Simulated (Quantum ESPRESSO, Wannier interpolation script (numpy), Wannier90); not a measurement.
# Turning the moments of 1T CrSe2 monolayer, part 2 of 2

The moments of 1T CrSe2 monolayer are set along different axes. Does the Hall vector follow them, and does its size change?

Quantum ESPRESSO and Wannier90; PBE, plane waves, spinors with spin–orbit coupling; Wannier interpolation.

So far. Step 3 (Relaxation): Over 9 geometries the lattice constant goes from 3.472 to 3.455 Å and the thickness between the outer atoms from 2.97 to 3.00 Å; the total force ends at 0.011 eV/Å. Step 4 (SCF on spinors, Quantum ESPRESSO): The run ends ferromagnetic, in the typed pattern.

### 8. Berry-phase sums

Level of this step: Wannier interpolation of PBE plane-wave DFT on spinors with spin-orbit coupling, PseudoDojo norm-conserving fully relativistic potentials; rigid bands, intrinsic parts; majority spin along the axis (Wannier interpolation script (numpy)).

The Berry curvature peaks sharply where spin–orbit coupling splits states near the Fermi energy, so the sum is repeated on finer meshes, and a temperature smooths the occupation step.

A script takes Wannier90's subspace and gauge as they are, with no iterations of its own, and reads the exact spin matrices. Pairs of states closer than 0.02 eV are damped in the spin and orbital sums (the key broadening serves the optics alone). Meshes are rounded to multiples of the Wannier mesh, and the results are averaged over the point group, which imposes its zeros and equalities. The cell holds 16.0 Å along the normal, vacuum included. Logs give S/cm of that cell; tables and results give the sheet's conductance, and components with a current or field along the normal have no meaning. The axis is that of the majority spin, which the programs print as a positive magnetization.

Input file berry.in:

```
seed = w
model = wannier90
reduce_mesh = true
fermi_energy = 0.34463
temperature = 100
threads = 4
electrons = 18
moments = -0.000 0.000 2.478  0.000 -0.000 -0.160  0.000 -0.000 -0.160
meshes = 55 55 1  115 115 1  175 175 1
outer_window = -13.71 21.46
frozen_window = -13.71 3.34
broadening = 0.2
plane = -0.5 -0.5 -0.0  1 0 0  0 1 0
plane_points = 61
node_window = 0.2
node_mesh = 14
```

On the command line:

```
python berry.py berry.in
```

The log of the run:

```text
Wannier interpolation of Berry-phase quantities

 bands 94, functions 28, k-points 25 (5 5 1), neighbours 8
 states in the outer window: 81 to 92; frozen: 23 to 25
 subspace: Omega_I = 30.0098 A^2 [...]; least singular value of the projections 3.66e-01; [...]; share on the trial orbitals 0.9688
 total spread 35.3894 A^2
   n      centre (A)                     spread (A^2)
   1    0.0000    0.0000    7.9950     2.4200
   2    0.0000    0.0000    7.9950     2.5617
   3    0.0000    0.0000    7.9950     0.7447
   4    0.0000    0.0000    7.9950     1.0899
   5    0.0000    0.0000    7.9950     0.7795
   6    0.0000    0.0000    7.9950     0.9329
[...]
sums are averaged over 12 operations of the point group (6 with time reversal)
 Fermi level of the model for 18 electrons at 100 K: 0.3194 eV (-25 meV from the typed one)
 model ready after 1 s

 anomalous Hall conductivity at the Fermi level (S/cm)
   mesh            T = 0: yz          zx          xy    |  T: yz          zx          xy       seconds   points summed
   55   55    1          0.0         0.0       168.3  |         0.0         0.0       166.8       1.3      3025
  115  115    1          0.0         0.0       162.9  |         0.0         0.0       164.0       0.6      1400
  175  175    1          0.0         0.0       161.2  |         0.0         0.0       164.7       1.2      3000
 mesh 55 55 1: spin Hall z:xy x:yz y:zx      -4.1      -3.3      -4.8; orbital     127.4     -39.0     149.3; Nernst   0.000   0.000   0.225
 mesh 115 115 1: spin Hall z:xy x:yz y:zx      -6.1      -3.3      -4.9; orbital     124.5     -38.7     153.1; Nernst   0.000   0.000   0.234
 mesh 175 175 1: spin Hall z:xy x:yz y:zx      -6.2      -3.3      -4.9; orbital     124.7     -38.7     152.9; Nernst   0.000   0.000   0.230
 largest part removed by the averaging on the shifted mesh 55 55 1 (noise of model and mesh): ahc 0, shc 1, ohc 9

 at the Fermi level, T = 100 K: states below 18.000, density of states 2.599 /eV a cell
 anomalous Nernst conductivity yz zx xy (A/(m K)):     0.000     0.000     0.230
 plasma energies xx yy zz (eV):    1.890    1.890    0.000
 spin moment of the model (muB):    0.000    0.000    2.218
 orbital moment about the atoms (muB):   0.0000   0.0000  -0.0331
 spin Hall conductivity ((hbar/e) S/cm); rows current, columns field
   x        14.5        0.0        0.0
             0.0      -14.5       -3.3
             0.0        4.9        0.0
   y         0.0      -14.5        3.3
           -14.5        0.0        0.0
            -4.9        0.0        0.0
   z         0.0       -6.2        0.0
             6.2        0.0        0.0
             0.0        0.0        0.0
 orbital (atom-centred) Hall conductivity ((hbar/e) S/cm); rows current, columns field
   x       157.8        0.0        0.0
             0.0     -157.8      -38.7
             0.0     -152.9        0.0
   y         0.0     -157.8       38.7
          -157.8        0.0        0.0
           152.9        0.0        0.0
   z         0.0      124.7        0.0
          -124.7        0.0        0.0
             0.0        0.0        0.0
[...]
curvature map on 61 x 61 points: largest |Omega| x y z (A^2)        0.2        0.2       40.3

 touching points of neighbouring bands within 0.2 eV: 0 found (0 s; the search isn't exhaustive)
    k (fractional)              lower band  E-EF (eV)  Chern number

 done after 6 s
```

The job ended after 6.7 s (4 threads of Arm Neoverse V1, shared host; peak memory 0.2 GiB; 17 s of CPU time).

Counting electrons on the dense mesh moves the Fermi energy by -25 meV from the typed one; the mesh and smearing of the self-consistent run and the miss of the model all enter. All sums of the script use the moved value.

The model follows the run's bands within 1.5 eV of the Fermi energy to 8.2 meV r.m.s. and 52 meV at worst, inside the 50 and 400 meV that were set as limits.

On the meshes from coarse to fine the Hall conductance at 100 K reads 0.688, 0.677 and 0.680 e²/h. The last step changes it by under 1 %, so at the Fermi energy the sum has settled for this model.

On the meshes from coarse to fine the spin Hall component z:xy at 100 K reads -0.017, -0.025 and -0.026 (hbar/e) e²/h. The value is small.

T = 100 K, mesh [175, 175, 1]. Anomalous Hall conductivity, xy against shift of the Fermi energy, zero at the neutral filling:

```
shift of the Fermi energy (eV)  anomalous Hall conductivity, xy (e²/h)
                          -1.4                                   0.410
                          -1.2                                   0.282
                          -1.0                                   -2.58
                          -0.8                                  -0.309
                          -0.6                                   0.403
                          -0.4                                   0.445
                          -0.2                                   0.207
                           0.0                                   0.680
                           0.2                                   0.393
                           0.4                                   0.317
                           0.6                                  -0.150
                           0.8                                  -0.654
                           1.0                                  -0.315
                           1.2                                -0.00500
                           1.4                                -0.00900
```

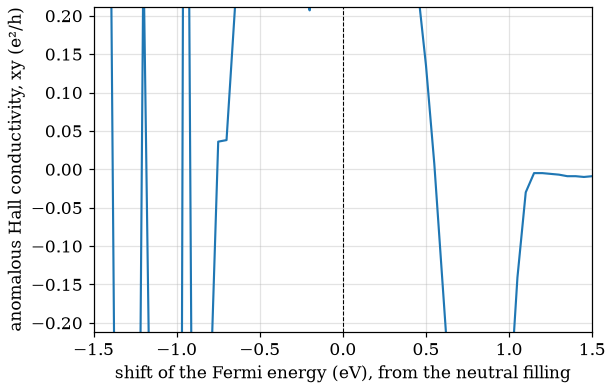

Anomalous Hall conductivity, xy, plotted against shift of the Fermi energy.

T = 100 K, mesh [175, 175, 1]. Spin Hall conductivity, z:xy against shift of the Fermi energy, zero at the neutral filling:

```
shift of the Fermi energy (eV)  spin Hall conductivity, z:xy ((hbar/e) e²/h)
                         -1.50                                        -0.362
                         -1.25                                        -0.452
                         -1.00                                        -0.798
                         -0.75                                          0.46
                         -0.50                                         0.205
                         -0.25                                         0.133
                          0.00                                       -0.0260
                          0.25                                         0.184
                          0.50                                         0.262
                          0.75                                         0.295
                          1.00                                         0.161
                          1.25                                             0
                          1.50                                         0.001
```

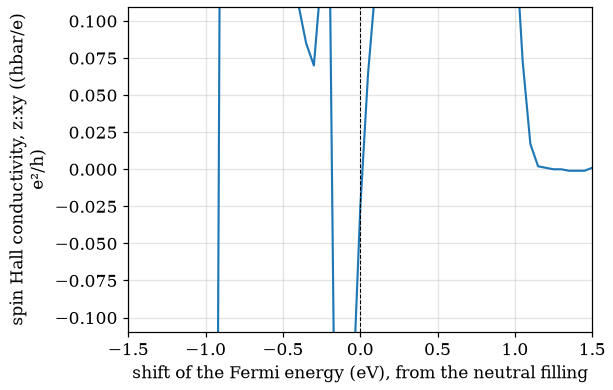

Spin Hall conductivity, z:xy against shift of the Fermi energy.

### 9. SCF on spinors, Quantum ESPRESSO

The moments are set along another axis, and the chain is run anew.

Starting order: parallel moments, majority spin along (1.00, 0.00, 0.00).

Input file scf.in:

```
&control
  calculation = 'scf', prefix = 'w', outdir = './tmp', pseudo_dir = './pseudo'
/
&system
  ibrav = 0, nat = 3, ntyp = 2
  ecutwfc = 80
  occupations = 'smearing', smearing = 'fd', degauss = 0.003675
  nbnd = 59
  noncolin = .true., lspinorb = .true.
  starting_magnetization(1) = 0.321, angle1(1) = 90.0000, angle2(1) = 0.0000
/
&electrons
  conv_thr = 1e-09, mixing_beta = 0.7, mixing_mode = 'local-TF', electron_maxstep = 100
/
CELL_PARAMETERS angstrom
 3.45522246 0.00000000 0.00000000
 -1.72761123 2.99231043 0.00000000
 0.00000000 0.00000000 15.99000000
ATOMIC_SPECIES
 Cr 1.0 Cr.upf
 Se 1.0 Se.upf
ATOMIC_POSITIONS crystal
 Cr 0.00000000 -0.00000000 0.50000000
 Se 0.33333333 0.66666667 0.59378858
 Se 0.66666667 0.33333333 0.40621142
K_POINTS automatic
 7 7 1 0 0 0
```

On the command line:

```
OMP_NUM_THREADS=1 mpirun -n 4 pw.x -nk 4 -in scf.in > scf.out
```

The log of the run:

```text
[excerpt: banner, timings and solver notes left out]
[banner, memory and clock lines left out]
     bravais-lattice index     =            0
     lattice parameter (alat)  =       6.5294  a.u.
     unit-cell volume          =    1115.6494 (a.u.)^3
     number of atoms/cell      =            3
     number of atomic types    =            2
     number of electrons       =        46.00
[...]
xc contribution           =    -123.24128974 Ry
     ewald contribution        =     547.30948917 Ry
     total magnetization       =     2.26    -0.00     0.00 Bohr mag/cell
     absolute magnetization    =     3.21 Bohr mag/cell
     convergence has been achieved in  19 iterations
     XML data file, charge density, pseudopotentials, collected wavefunctions
                                        0.00s GPU  (     447 calls)
                                        0.00s GPU  (     447 calls)
[key lines of the parts left out:]
!    total energy              =    -662.94644230 Ry
the Fermi energy is     0.3407 ev
```

Elapsed: 5.1 min, on 4 MPI ranks; 20 min of CPU time.

Read from the output:

```yaml
fermi_energy: 0.3407 eV
magnetization: 2.26, 0, 0 μB
absolute_magnetization: 3.21 μB
```

The run ends ferromagnetic, in the typed pattern.

### 10. Wannier90

Wannier90 is run for this member, with up to 200 localisation steps.

Input file w.win:

```
num_wann = 28
num_bands = 94
exclude_bands = 1-28
dis_win_max = 21.46
dis_froz_max = 3.34
dis_num_iter = 200
dis_conv_tol = 1e-7
dis_mix_ratio = 0.8
num_iter = 200
conv_tol = 1e-6
conv_window = 4
num_print_cycles = 50
guiding_centres = true
spinors = true
spn_formatted = true
write_u_matrices = true
begin projections
f=0.000000,-0.000000,0.500000:s;d
f=0.333333,0.666667,0.593789:s;p
f=0.666667,0.333333,0.406211:s;p
end projections
begin unit_cell_cart
ang
 3.45522246 0.00000000 0.00000000
 -1.72761123 2.99231043 0.00000000
 0.00000000 0.00000000 15.99000000
end unit_cell_cart
begin atoms_frac
Cr 0.00000000 -0.00000000 0.50000000
Se 0.33333333 0.66666667 0.59378858
Se 0.66666667 0.33333333 0.40621142
end atoms_frac
mp_grid = 5 5 1
begin kpoints
 0.0000000000 0.0000000000 0.0000000000
 0.0000000000 0.2000000000 0.0000000000
 0.0000000000 0.4000000000 0.0000000000
 ... (the rest of the uniform mesh)
end kpoints
```

On the command line:

```
OMP_NUM_THREADS=1 mpirun -n 4 wannier90.x w > wannier90.out
```

The log of the run:

```text
[excerpt: banners, tables of k-points and intermediate centres left out]
                                    SYSTEM
                                    ------
                              Lattice Vectors (Ang)
                    a_1     3.455222   0.000000   0.000000
                    a_2    -1.727611   2.992310   0.000000
                    a_3     0.000000   0.000000  15.990000
                   Unit Cell Volume:     165.32218  (Ang^3)
                        Reciprocal-Space Vectors (Ang^-1)
                    b_1     1.818460   1.049889  -0.000000
[...]
 All done: wannier90 exiting
```

Numbers from this step:

```yaml
gauge_invariant_spread: 30.01 Å²
diagonal_spread: 0.03597 Å²
off_diagonal_spread: 5.346 Å²
total_spread: 35.39 Å²
```

Interpolated by postw90 (geninterp) along a path through the zone, the model misses the run's bands near the Fermi energy by 8.1 meV r.m.s. (41 meV at most).

### 11. Interpolation on dense meshes

The same sums are made on Wannier90's model.

Input file berry.in:

```
seed = w
model = wannier90
reduce_mesh = true
fermi_energy = 0.34071
temperature = 100
threads = 4
electrons = 18
moments = 2.473 -0.000 0.000  -0.163 0.000 -0.000  -0.163 0.000 -0.000
meshes = 55 55 1  115 115 1  175 175 1
outer_window = -13.71 21.46
frozen_window = -13.71 3.34
broadening = 0.2
plane = -0.5 -0.5 -0.0  1 0 0  0 1 0
plane_points = 61
node_window = 0.2
node_mesh = 14
```

On the command line:

```
python berry.py berry.in
```

The log of the run:

```text
Wannier interpolation of Berry-phase quantities

 bands 94, functions 28, k-points 25 (5 5 1), neighbours 8
 states in the outer window: 81 to 92; frozen: 24 to 25
 subspace: Omega_I = 30.0067 A^2 [...]; least singular value of the projections 3.66e-01; [...]; share on the trial orbitals 0.9688
 total spread 35.3883 A^2
   n      centre (A)                     spread (A^2)
   1    0.0000    0.0000    7.9950     2.4966
   2    0.0000    0.0000    7.9950     2.4966
   3    0.0000    0.0000    7.9950     0.9139
   4    0.0000    0.0000    7.9950     0.9139
   5    0.0000    0.0000    7.9950     0.8567
   6    0.0000    0.0000    7.9950     0.8567
[...]
sums are averaged over 4 operations of the point group (0 with time reversal)
 Fermi level of the model for 18 electrons at 100 K: 0.3185 eV (-22 meV from the typed one)
 model ready after 2 s

 anomalous Hall conductivity at the Fermi level (S/cm)
   mesh            T = 0: yz          zx          xy    |  T: yz          zx          xy       seconds   points summed
   55   55    1         -5.7         0.0         0.0  |        -5.7         0.0         0.0       1.2      3025
  115  115    1         -5.7         0.0         0.0  |        -5.7         0.0         0.0       1.4      3600
  175  175    1         -5.7         0.0         0.0  |        -5.7         0.0         0.0       3.1      8100
 mesh 55 55 1: spin Hall z:xy x:yz y:zx     -48.4       2.2       6.0; orbital     146.3     -40.2     132.2; Nernst  -0.004   0.000   0.000
 mesh 115 115 1: spin Hall z:xy x:yz y:zx     -47.9       2.2       6.1; orbital     142.7     -40.2     133.2; Nernst  -0.003   0.000   0.000
 mesh 175 175 1: spin Hall z:xy x:yz y:zx     -47.9       2.2       6.0; orbital     142.8     -40.2     133.3; Nernst  -0.003   0.000   0.000
 largest part removed by the averaging on the shifted mesh 55 55 1 (noise of model and mesh): ahc 1, shc 1, ohc 2

 at the Fermi level, T = 100 K: states below 18.000, density of states 2.548 /eV a cell
 anomalous Nernst conductivity yz zx xy (A/(m K)):    -0.003     0.000     0.000
 plasma energies xx yy zz (eV):    1.886    1.878    0.000
 spin moment of the model (muB):    2.216    0.000    0.000
 orbital moment about the atoms (muB):  -0.0359   0.0000   0.0000
 spin Hall conductivity ((hbar/e) S/cm); rows current, columns field
   x         1.0        0.0        0.0
             0.0       -0.7        2.2
             0.0       -2.8        0.0
   y         0.0      -12.7        3.7
           -14.6        0.0        0.0
             6.0        0.0        0.0
   z         0.0      -47.9        0.1
            47.1        0.0        0.0
            -1.5        0.0        0.0
 orbital (atom-centred) Hall conductivity ((hbar/e) S/cm); rows current, columns field
   x       160.2        0.0        0.0
             0.0     -164.7      -40.2
             0.0     -153.1        0.7
   y         0.0     -173.3       40.2
          -177.4        0.0        0.0
           133.3        0.0        0.0
   z         0.0      142.8        0.3
          -160.1        0.0        0.0
            -7.6        0.0        0.0
[...]
curvature map on 61 x 61 points: largest |Omega| x y z (A^2)        1.3        0.3       38.6

 touching points of neighbouring bands within 0.2 eV: 2 found (0 s; the search isn't exhaustive)
    k (fractional)              lower band  E-EF (eV)  Chern number
   0.0000   0.3849   0.0000       18      -0.132 line or unresolved
   0.0000  -0.3849   0.0000       18      -0.132 line or unresolved

 done after 9 s
```

Elapsed: 9.9 s, on 4 threads; peak memory 0.2 GiB.

Counting electrons on the dense mesh moves the Fermi energy by -22 meV from the typed one; the mesh and smearing of the self-consistent run and the miss of the model all enter. All sums of the script use the moved value.

The model follows the run's bands within 1.5 eV of the Fermi energy to 8.1 meV r.m.s. and 41 meV at worst, inside the 50 and 400 meV that were set as limits.

The magnetic point group allows no Hall current in the plane, so the Hall and Nernst sums vanish at every filling.

### 12. The runs together

```
                          run  Hall conductance, xy (e²/h)  miss along the path near the Fermi energy, r.m.s. (eV)
spin along (0.00, 0.00, 1.00)                         0.68                                                  0.0082
spin along (1.00, 0.00, 0.00)                            0                                                  0.0081
```

### 13. Outcome

| Item | Value |
| --- | --- |
| Hall conductance, xy, spin along (0.00, 0.00, 1.00) | 0.68 e²/h |
| Hall conductance, xy, spin along (1.00, 0.00, 0.00) | 0 e²/h |

In words: The sheet's Hall conductance is 0.68 e²/h with the spin along the normal and 0 e²/h with it in the plane, where the symmetry of this direction forbids it at every filling. The non-self-consistent and interface steps are shown for the first run alone. The free energy is lowest for spin along (1.00, 0.00, 0.00), by 0.50 meV a cell; on these meshes that difference is a rough guide at best. Only the intrinsic part is computed; wherever there are carriers, scattering adds side-jump and skew parts of either sign. The typed magnetic state was kept; it was not shown to be the lowest, and a real sample may order otherwise.

[Logs and program files are shortened in this print: banners, set-up blocks, solver, clock and traceback lines can be left out without a mark of their own.]

[Logs are printed without paths, hosts, clocks, repeated set-up lines and the standing remarks that a program may print on its own settings, such as how far it seeks lower states.]

[Hosts, paths, dates, database ids (printed as entryN), source tags and the programs' standing remarks are cut or masked in the printed files.]

[Where a cell is said to come from a database of computed structures, the database is the Materials Project.]

[Lattice constants of own cells that a recipe calls measured were typed without a cited source.]

[This study's Quantum ESPRESSO runs used version 7.5.]
